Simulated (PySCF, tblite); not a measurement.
# C₂H₂N₂O: protonation

What do calculations give for the protonation of C₂H₂N₂O (`c1ncon1`)?

Programs: tblite 0.8.0 and PySCF 2.14.0, with routines of our own; each step states its level. All values are computed. Atoms count from 0.

### Step 1. The system as given

7 atoms, charge 0, multiplicity 1; geometry from: start built from the parent or by distance geometry.

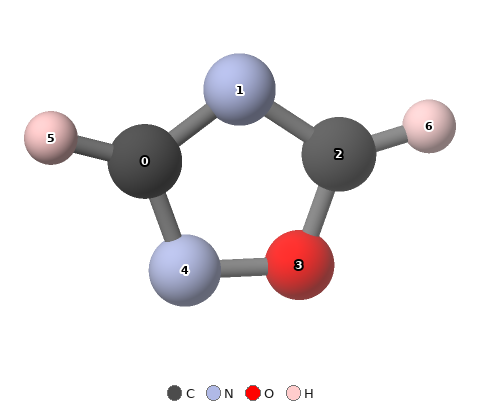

The starting geometry (carbon dark grey, nitrogen light blue, oxygen red, hydrogen pink).

### Step 2. Optimising the geometry with GFN2-xTB

The job: settings as JSON, then the geometry in Å.

```
{"job": {"kind": "relax", "xc": "GFN2-xTB", "basis": "xTB"}, "charge": 0, "multiplicity": 1}
C     -1.094000     0.128500     0.107500
N     -0.007800     0.757000     0.551800
C      1.112900     0.122600     0.094000
O      0.660700    -0.850600    -0.690800
N     -0.648500    -0.876800    -0.653800
H     -2.160400     0.375900     0.299400
H      2.143800     0.353200     0.237700
```

Command:

```sh
> OMP_NUM_THREADS=1 python redox_run.py task.json out
```

The driver reads the jobs from task.json and runs them one after another.

What it wrote:

```text
step      E/eV     max force
  0    -412.11876    4.373
  1    -412.47560    1.598
  2    -412.57334    1.145
  3    -412.62239    0.546
  4    -412.63147    0.228
  5    -412.63275    0.103
  6    -412.63310    0.059
  7    -412.63337    0.054
  8    -412.63353    0.044
  9    -412.63368    0.039
 10    -412.63377    0.021
 11    -412.63379    0.009
```

Along the way:

| step | energy from step 0 (eV) | largest force (eV/Å) |
| --- | --- | --- |
| 0 | 0.0000 | 4.3726 |
| 1 | -0.3568 | 1.5985 |
| 2 | -0.4546 | 1.1454 |
| 3 | -0.5036 | 0.5464 |
| 4 | -0.5127 | 0.2279 |
| 5 | -0.5140 | 0.1035 |
| 6 | -0.5143 | 0.0587 |
| 7 | -0.5146 | 0.0540 |
| 8 | -0.5148 | 0.0437 |
| 9 | -0.5149 | 0.0390 |
| 10 | -0.5150 | 0.0209 |
| 11 | -0.5150 | 0.0086 |

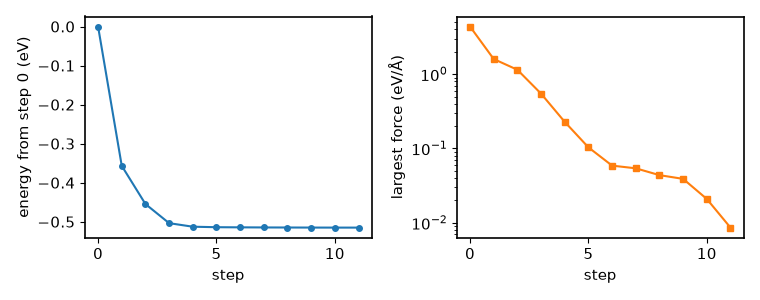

Energy and force, step by step.

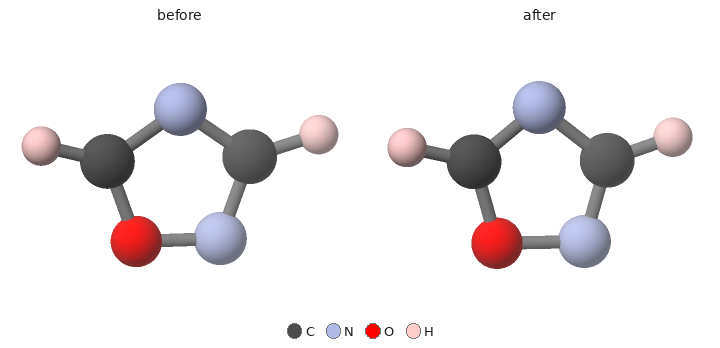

The geometry before (left) and after (right).

Distances of close pairs at the start and the end, largest changes first:

```
 bond  before (Å)  after (Å)  change (Å)
N1–C2       1.367      1.294      -0.073
O3–N4       1.310      1.356      +0.046
C0–H5       1.111      1.069      -0.042
C0–N4       1.337      1.298      -0.039
C0–N1       1.331      1.360      +0.029
C2–H6       1.066      1.071      +0.005
C2–O3       1.329      1.329      -0.001
```

The end geometry stands in the next job.

### Step 3. Harmonic vibrations with GFN2-xTB

The job: settings as JSON, then the geometry in Å.

```
{"job": {"kind": "ir", "xc": "GFN2-xTB", "basis": "xTB"}, "charge": 0, "multiplicity": 1}
C     -1.036298     0.108353     0.085473
N      0.025080     0.790720     0.592752
C      1.030337     0.147910     0.092312
O      0.662851    -0.869752    -0.679029
N     -0.692778    -0.885769    -0.675617
H     -2.053729     0.363834     0.293167
H      2.071205     0.354512     0.236787
```

What it wrote:

```text
mode    cm-1     km/mol
  1     638.8      8.06
  2     661.7     26.87
  3     837.6      1.25
  4     877.9      0.02
  5     932.2      8.90
  6     937.7     29.13
  7    1009.5     33.19
  8    1065.3     15.48
  9    1087.7      8.75
 10    1169.8     37.67
 11    1279.2     44.08
 12    1417.7     23.61
 13    1542.3    101.90
 14    3191.8      0.02
 15    3209.0      1.47
ZPE 118.778  H(298)-E 130.329  G(298)-E 50.285 kJ/mol  S 268.47 J/(mol K)
```

The strongest bands and the atoms that carry them (share of the mass-weighted mode):

```csv
cm⁻¹,km/mol,atoms
662,26.9,"C0 26 %, N1 26 %, N4 23 %, H5 16 %"
938,29.1,"N1 30 %, C0 18 %, O3 13 %, H6 11 %"
1010,33.2,"N4 44 %, O3 23 %, N1 10 %"
1065,15.5,"H6 51 %, O3 30 %, C2 15 %"
1170,37.7,"O3 26 %, C2 25 %, H6 20 %, C0 14 %"
1279,44.1,"N1 38 %, C0 32 %"
1418,23.6,"N4 31 %, C0 28 %, C2 22 %, N1 16 %"
1542,101.9,"C2 30 %, N1 26 %, C0 25 %, N4 14 %"
```

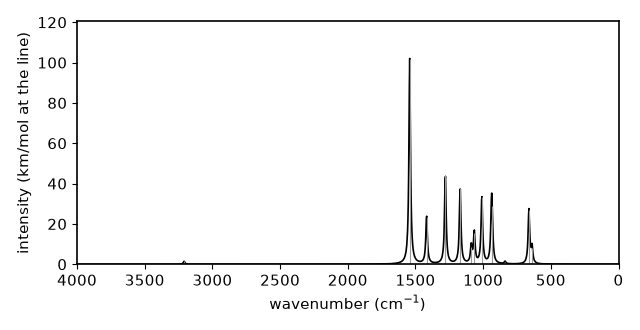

The infrared spectrum from these modes, unscaled. Lines are broadened to a width of 14 cm⁻¹ (Lorentzian).

### Step 4. Relaxing the molecule at PBE0-D3(BJ)/def2-SVP

Settings changed since step 3:

```diff
@@ -1,2 +1,2 @@
-{"job": {"kind": "ir", "xc": "GFN2-xTB", "basis": "xTB"}, "charge": 0, "multiplicity": 1}
+{"job": {"xc": "PBE0", "basis": "def2-SVP", "d3": "d3bj", "grid": 1, "kind": "geom"}, "charge": 0, "multiplicity": 1}
 C     -1.036298     0.108353     0.085473
```

What it wrote:

```text
step   0  E = -261.60391736  max force = 0.019057
step   1  E = -261.60504334  max force = 0.004700
step   2  E = -261.60507542  max force = 0.000307
step   3  E = -261.60507685  max force = 0.000951
step   4  E = -261.60507818  max force = 0.000505
step   5  E = -261.60507881  max force = 0.000359
optimisation converged
```

Wall time 10 s (1 thread of Arm Neoverse V1, shared host).

The steps of the relaxation:

```
step  energy from step 0 (eV)  largest force component (eV/Å)
   0                   0.0000                          0.9800
   1                  -0.0306                          0.2417
   2                  -0.0315                          0.0158
   3                  -0.0316                          0.0489
   4                  -0.0316                          0.0260
   5                  -0.0316                          0.0185
```

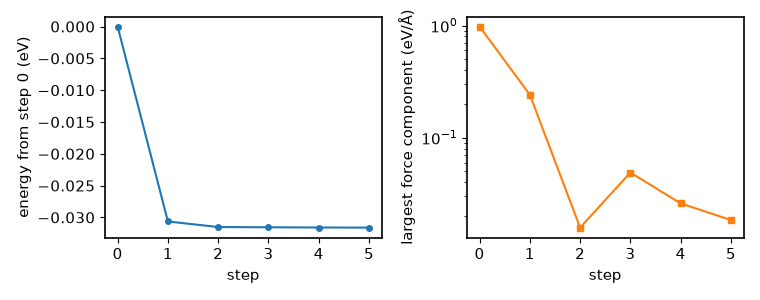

Energy and largest force along the relaxation.

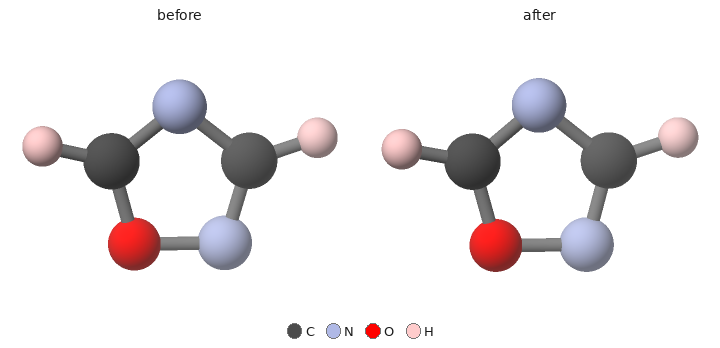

Before and after, at one scale.

Close pairs (by a distance rule), those that changed most:

```
 bond  before (Å)  after (Å)  change (Å)
C0–H5       1.069      1.090      +0.020
C2–H6       1.071      1.090      +0.019
O3–N4       1.356      1.369      +0.013
C0–N1       1.360      1.367      +0.007
C0–N4       1.298      1.302      +0.004
N1–C2       1.294      1.292      -0.002
C2–O3       1.329      1.327      -0.002
```

The end geometry stands in the next job.

```csv
at the end point,value
point group (found at 0.08 Å tolerance),Cs
"rotational constants (GHz, main isotopes)","10.549, 10.289, 5.209"
dipole moment (D),1.16
```

### Step 5. Harmonic vibrations (C2H2N2O): PBE0-D3(BJ)/def2-SVP

The job: settings as JSON, then the geometry in Å.

```
{"job": {"xc": "PBE0", "basis": "def2-SVP", "d3": "d3bj", "grid": 2, "kind": "hessian"}, "charge": 0, "multiplicity": 1}
C     -1.029188     0.084222     0.121127
N      0.031644     0.761987     0.654013
C      1.026347     0.167934     0.082346
O      0.661564    -0.803805    -0.744345
N     -0.705835    -0.858572    -0.717372
H     -2.070462     0.297997     0.361518
H      2.093611     0.358933     0.192824
```

What it wrote:

```text
coarse grid: 6624 points
cycle   1  E = -261.5280450270  dE =  1.020e+00  |g| = 4.404e-01  |ddm| = 3.109e+00
cycle   2  E = -261.4973249589  dE =  3.072e-02  |g| = 5.964e-01  |ddm| = 7.356e-01
cycle   3  E = -261.5679970256  dE = -7.067e-02  |g| = 6.616e-02  |ddm| = 4.441e-01
cycle   4  E = -261.5686893883  dE = -6.924e-04  |g| = 2.855e-02  |ddm| = 6.178e-02
cycle   5  E = -261.5688439182  dE = -1.545e-04  |g| = 1.152e-02  |ddm| = 3.031e-02
cycle   6  E = -261.5688728649  dE = -2.895e-05  |g| = 2.550e-03  |ddm| = 1.007e-02
cycle   7  E = -261.5688741704  dE = -1.306e-06  |g| = 1.139e-03  |ddm| = 2.879e-03
final grid: 66352 points
cycle   8  E = -261.6050784649  dE = -9.828e-06  |g| = 7.848e-03  |ddm| = 1.568e-02
cycle   9  E = -261.6050531513  dE =  2.531e-05  |g| = 1.397e-02  |ddm| = 1.395e-02
cycle  10  E = -261.6050900830  dE = -3.693e-05  |g| = 1.507e-03  |ddm| = 9.412e-03
cycle  11  E = -261.6050905939  dE = -5.108e-07  |g| = 3.467e-04  |ddm| = 1.426e-03
cycle  12  E = -261.6050906190  dE = -2.509e-08  |g| = 1.046e-04  |ddm| = 3.316e-04
cycle  13  E = -261.6050906209  dE = -1.911e-09  |g| = 4.587e-05  |ddm| = 1.112e-04
cycle  14  E = -261.6050906214  dE = -5.162e-10  |g| = 1.148e-05  |ddm| = 4.922e-05
cycle  15  E = -261.6050906214  dE = -2.939e-11  |g| = 3.248e-06  |ddm| = 1.054e-05
converged SCF energy = -261.6050906214

mode    cm-1
  1     660.5
  2     688.4
  3     905.3
  4     936.9
  5     974.5
  6     989.0
  7    1004.8
  8    1177.7
  9    1180.8
 10    1267.3
 11    1358.4
 12    1518.4
 13    1645.4
 14    3285.8
 15    3294.8
ZPE 124.938  H(298)-E 136.238  G(298)-E 56.493 kJ/mol  S 267.47 J/(mol K)
```

It took 75 s on 1 thread of Arm Neoverse V1, shared host; peak memory 1.2 GiB.

Zero-point energy 124.94 kJ/mol (xTB gave 118.78).

### Step 6. Single point (C₂H₂N₂O): B3LYP-D3(BJ)/def2-TZVP

Geometry: PBE0-D3(BJ)/def2-SVP.

Settings changed since step 5:

```diff
@@ -1,2 +1,2 @@
-{"job": {"xc": "PBE0", "basis": "def2-SVP", "d3": "d3bj", "grid": 2, "kind": "hessian"}, "charge": 0, "multiplicity": 1}
+{"job": {"kind": "sp", "xc": "B3LYP", "basis": "def2-TZVP", "d3": "d3bj", "grid": 2}, "charge": 0, "multiplicity": 1}
 C     -1.029188     0.084222     0.121127
```

What it wrote:

```text
coarse grid: 6624 points
cycle   1  E = -262.1579981800  dE =  1.011e+00  |g| = 4.830e-01  |ddm| = 2.282e+00
cycle   2  E = -262.1016066318  dE =  5.639e-02  |g| = 7.398e-01  |ddm| = 6.377e-01
cycle   3  E = -262.2016623740  dE = -1.001e-01  |g| = 8.346e-02  |ddm| = 3.830e-01
cycle   4  E = -262.2023730490  dE = -7.107e-04  |g| = 5.308e-02  |ddm| = 6.626e-02
cycle   5  E = -262.2029238272  dE = -5.508e-04  |g| = 1.449e-02  |ddm| = 3.515e-02
cycle   6  E = -262.2029670950  dE = -4.327e-05  |g| = 2.052e-03  |ddm| = 8.537e-03
cycle   7  E = -262.2029678566  dE = -7.616e-07  |g| = 1.044e-03  |ddm| = 1.841e-03
final grid: 66352 points
cycle   8  E = -262.1988288745  dE = -2.902e-05  |g| = 3.679e-03  |ddm| = 3.379e-02
cycle   9  E = -262.1988269641  dE =  1.910e-06  |g| = 4.744e-03  |ddm| = 5.355e-03
cycle  10  E = -262.1988312954  dE = -4.331e-06  |g| = 1.180e-03  |ddm| = 3.052e-03
cycle  11  E = -262.1988315286  dE = -2.332e-07  |g| = 4.022e-04  |ddm| = 7.760e-04
cycle  12  E = -262.1988315599  dE = -3.135e-08  |g| = 1.297e-04  |ddm| = 2.665e-04
cycle  13  E = -262.1988315636  dE = -3.702e-09  |g| = 2.624e-05  |ddm| = 8.649e-05
converged SCF energy = -262.1988315636
```

Wall time 4.6 s (1 thread of Arm Neoverse V1, shared host); peak memory 0.59 GiB.

### Step 7. Relaxing the molecule with GFN2-xTB

This step treats C2H3N2O+, `c1noc[nH+]1`.

The job: settings as JSON, then the geometry in Å.

```
{"job": {"kind": "relax", "xc": "GFN2-xTB", "basis": "xTB"}, "charge": 1, "multiplicity": 1}
C     -1.012900     0.078100     0.115800
N      0.020900     0.770600     0.631000
C      1.043800     0.160300     0.085500
O      0.659100    -0.789200    -0.764900
N     -0.709100    -0.862400    -0.706000
H     -2.081500     0.296300     0.352700
H      2.094000     0.364800     0.181800
H     -0.004100     1.530900     1.367500
```

What it wrote:

```text
step      E/eV     max force
  0    -413.69902    3.958
  1    -413.89426    1.595
  2    -413.94058    0.778
  3    -413.96296    0.367
  4    -413.96803    0.184
  5    -413.96902    0.088
  6    -413.96967    0.083
  7    -413.96995    0.054
  8    -413.97015    0.059
  9    -413.97042    0.055
 10    -413.97058    0.031
 11    -413.97064    0.020
 12    -413.97066    0.015
 13    -413.97067    0.014
 14    -413.97069    0.013
 15    -413.97070    0.011
 16    -413.97071    0.009
```

Relaxation path:

| step | energy from step 0 (eV) | largest force (eV/Å) |
| --- | --- | --- |
| 0 | 0.0000 | 3.9580 |
| 1 | -0.1952 | 1.5948 |
| 2 | -0.2416 | 0.7784 |
| 3 | -0.2639 | 0.3666 |
| 4 | -0.2690 | 0.1836 |
| 5 | -0.2700 | 0.0884 |
| 6 | -0.2706 | 0.0832 |
| 7 | -0.2709 | 0.0536 |
| 8 | -0.2711 | 0.0587 |
| 9 | -0.2714 | 0.0555 |
| 10 | -0.2716 | 0.0311 |
| 11 | -0.2716 | 0.0199 |
| 12 | -0.2716 | 0.0149 |
| 13 | -0.2716 | 0.0141 |
| 14 | -0.2717 | 0.0130 |
| 15 | -0.2717 | 0.0108 |
| 16 | -0.2717 | 0.0095 |

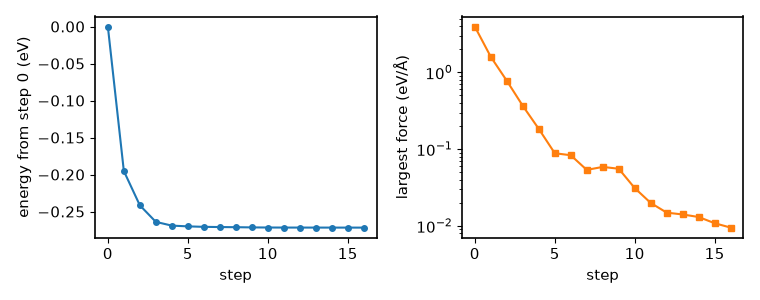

Energy and force, step by step.

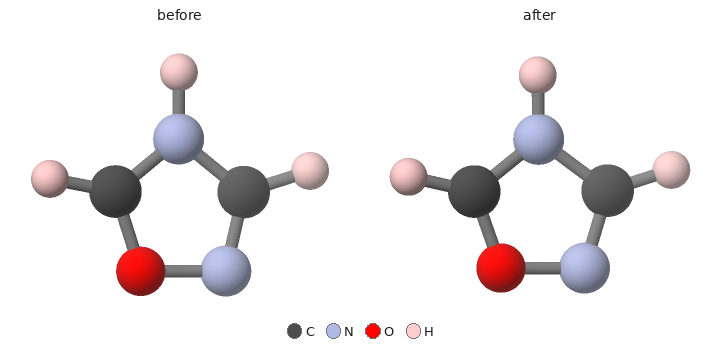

Before and after, at one scale.

Distances of close pairs at the start and the end, largest changes first:

```csv
bond,before (Å),after (Å),change (Å)
C2–O3,1.331,1.289,-0.043
N1–H7,1.059,1.017,-0.042
C0–H5,1.116,1.075,-0.041
O3–N4,1.371,1.341,-0.030
C0–N1,1.347,1.376,+0.029
N1–C2,1.310,1.326,+0.016
C2–H6,1.074,1.080,+0.006
C0–N4,1.285,1.286,+0.000
```

The end geometry stands in the next job.

### Step 8. Harmonic vibrations with GFN2-xTB

The job: settings as JSON, then the geometry in Å.

```
{"job": {"kind": "ir", "xc": "GFN2-xTB", "basis": "xTB"}, "charge": 1, "multiplicity": 1}
C     -1.075186     0.082977     0.121820
N      0.019113     0.737718     0.637901
C      1.065143     0.158020     0.065076
O      0.654686    -0.769704    -0.729568
N     -0.685002    -0.824199    -0.701261
H     -2.102423     0.289614     0.361139
H      2.115153     0.375895     0.196773
H      0.018788     1.499057     1.311613
```

What it wrote:

```text
mode    cm-1     km/mol
  1     617.0     10.91
  2     668.9      0.03
  3     776.6    130.50
  4     843.0     15.92
  5     867.3      6.30
  6     898.1      2.07
  7     918.1     10.56
  8     989.9     59.98
  9    1023.5     13.24
 10    1075.5     15.15
 11    1083.3     18.79
 12    1222.8     27.58
 13    1322.6     26.10
 14    1392.2     48.15
 15    1528.4     36.43
 16    3089.5    125.66
 17    3152.2     60.67
 18    3349.1    193.75
ZPE 148.445  H(298)-E 160.352  G(298)-E 79.644 kJ/mol  S 270.69 J/(mol K)
```

Which atoms move in the most intense modes:

```csv
cm⁻¹,km/mol,atoms
777,130.5,"H7 80 %, N1 18 %"
990,60.0,"N4 38 %, O3 22 %, H5 12 %"
1223,27.6,"C0 32 %, N1 22 %, O3 21 %"
1392,48.1,"C2 51 %, N1 22 %, N4 10 %"
1528,36.4,"C0 45 %, N4 35 %"
3090,125.7,H6 91 %
3152,60.7,H5 91 %
3349,193.8,H7 93 %
```

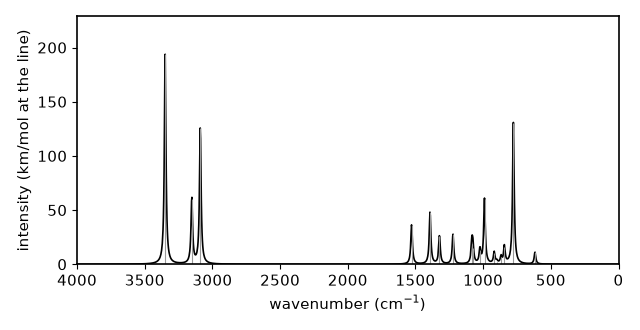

The infrared spectrum from these modes, unscaled. Lines are broadened to a width of 14 cm⁻¹ (Lorentzian).

### Step 9. Relaxing the molecule at PBE0-D3(BJ)/def2-SVP

This step treats C2H3N2O+, `c1noc[nH+]1`.

Settings changed since step 8:

```diff
@@ -1,2 +1,2 @@
-{"job": {"kind": "ir", "xc": "GFN2-xTB", "basis": "xTB"}, "charge": 1, "multiplicity": 1}
+{"job": {"xc": "PBE0", "basis": "def2-SVP", "d3": "d3bj", "grid": 1, "kind": "geom"}, "charge": 1, "multiplicity": 1}
 C     -1.075186     0.082977     0.121820
```

What it wrote:

```text
step   0  E = -261.92718673  max force = 0.024717
step   1  E = -261.91716479  max force = 0.031722
step   2  E = -261.92552821  max force = 0.017735
step   3  E = -261.92844906  max force = 0.007851
step   4  E = -261.92870601  max force = 0.000945
step   5  E = -261.92872166  max force = 0.000220
step   6  E = -261.92872213  max force = 0.000062
optimisation converged
```

It took 15 s on 1 thread of Arm Neoverse V1, shared host.

Along the way: (the energy doesn't fall at every step)

```
step  energy from step 0 (eV)  largest force component (eV/Å)
   0                   0.0000                          1.2710
   1                   0.2727                          1.6312
   2                   0.0451                          0.9120
   3                  -0.0343                          0.4037
   4                  -0.0413                          0.0486
   5                  -0.0418                          0.0113
   6                  -0.0418                          0.0032
```

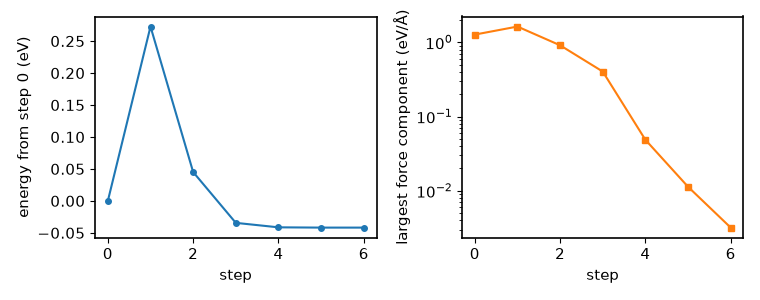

Energy and force, step by step.

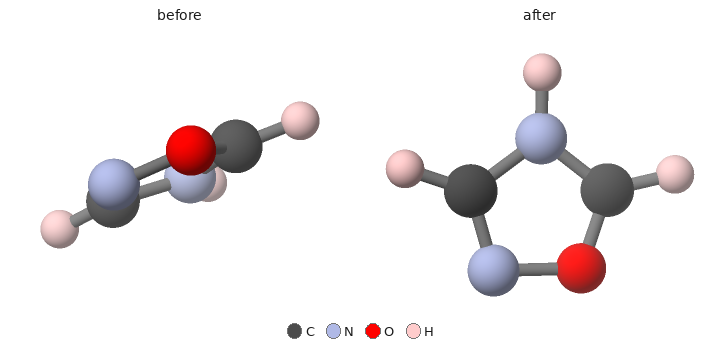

The geometry before (left) and after (right).

Distances of close pairs at the start and the end, largest changes first:

| bond | before (Å) | after (Å) | change (Å) |
| --- | --- | --- | --- |
| O3–N4 | 1.341 | 1.379 | +0.038 |
| C0–H5 | 1.075 | 1.092 | +0.017 |
| C2–H6 | 1.080 | 1.094 | +0.013 |
| N1–C2 | 1.326 | 1.317 | -0.009 |
| N1–H7 | 1.017 | 1.022 | +0.006 |
| C0–N4 | 1.286 | 1.290 | +0.004 |
| C0–N1 | 1.376 | 1.379 | +0.004 |
| C2–O3 | 1.289 | 1.287 | -0.002 |

The end geometry stands in the next job.

```
                         at the end point                 value
  point group (found at 0.08 Å tolerance)                    Cs
rotational constants (GHz, main isotopes)  10.054, 9.834, 4.971
```

### Step 10. Harmonic vibrations (C₂H₃N₂O+, c1noc[nH+]1): PBE0-D3(BJ)/def2-SVP

The job: settings as JSON, then the geometry in Å.

```
{"job": {"xc": "PBE0", "basis": "def2-SVP", "d3": "d3bj", "grid": 2, "kind": "hessian"}, "charge": 1, "multiplicity": 1}
C     -0.947227    -0.335706     0.099066
N      0.335963    -0.259030     0.598828
C      0.851483     0.843736     0.096977
O     -0.026173     1.413254    -0.652199
N     -1.190127     0.673801    -0.666235
H     -1.659526    -1.133822     0.316687
H      1.847183     1.271982     0.242724
H      0.797848    -0.918690     1.228864
```

What it wrote:

```text
coarse grid: 7248 points
cycle   1  E = -261.8359772734  dE =  1.422e+00  |g| = 4.908e-01  |ddm| = 3.179e+00
cycle   2  E = -261.7671484442  dE =  6.883e-02  |g| = 7.760e-01  |ddm| = 1.005e+00
cycle   3  E = -261.8893141156  dE = -1.222e-01  |g| = 1.594e-01  |ddm| = 6.415e-01
cycle   4  E = -261.8940137151  dE = -4.700e-03  |g| = 4.240e-02  |ddm| = 1.392e-01
cycle   5  E = -261.8943869614  dE = -3.732e-04  |g| = 1.634e-02  |ddm| = 4.697e-02
cycle   6  E = -261.8944478668  dE = -6.091e-05  |g| = 2.919e-03  |ddm| = 1.460e-02
cycle   7  E = -261.8944496574  dE = -1.791e-06  |g| = 6.288e-04  |ddm| = 2.430e-03
final grid: 71728 points
cycle   8  E = -261.9287350830  dE = -8.492e-06  |g| = 9.500e-03  |ddm| = 1.606e-02
cycle   9  E = -261.9286971010  dE =  3.798e-05  |g| = 1.714e-02  |ddm| = 1.640e-02
cycle  10  E = -261.9287521789  dE = -5.508e-05  |g| = 1.220e-03  |ddm| = 1.088e-02
cycle  11  E = -261.9287525010  dE = -3.221e-07  |g| = 3.926e-04  |ddm| = 1.223e-03
cycle  12  E = -261.9287525328  dE = -3.181e-08  |g| = 1.312e-04  |ddm| = 3.831e-04
cycle  13  E = -261.9287525364  dE = -3.639e-09  |g| = 2.421e-05  |ddm| = 1.087e-04
cycle  14  E = -261.9287525365  dE = -1.090e-10  |g| = 1.430e-05  |ddm| = 3.342e-05
cycle  15  E = -261.9287525366  dE = -5.002e-11  |g| = 1.205e-06  |ddm| = 1.273e-05
converged SCF energy = -261.9287525366

mode    cm-1
  1     634.0
  2     662.4
  3     764.1
  4     904.0
  5     919.4
  6     940.7
  7     957.7
  8     997.2
  9    1102.4
 10    1173.2
 11    1223.6
 12    1304.9
 13    1502.4
 14    1539.6
 15    1670.5
 16    3278.8
 17    3291.0
 18    3582.1
ZPE 158.194  H(298)-E 169.873  G(298)-E 89.413 kJ/mol  S 269.86 J/(mol K)
```

It took 1.8 min on 1 thread of Arm Neoverse V1, shared host; peak memory 1.3 GiB.

Zero-point energy 158.19 kJ/mol (xTB gave 148.44).

(Part 1 of 3 ends here.)
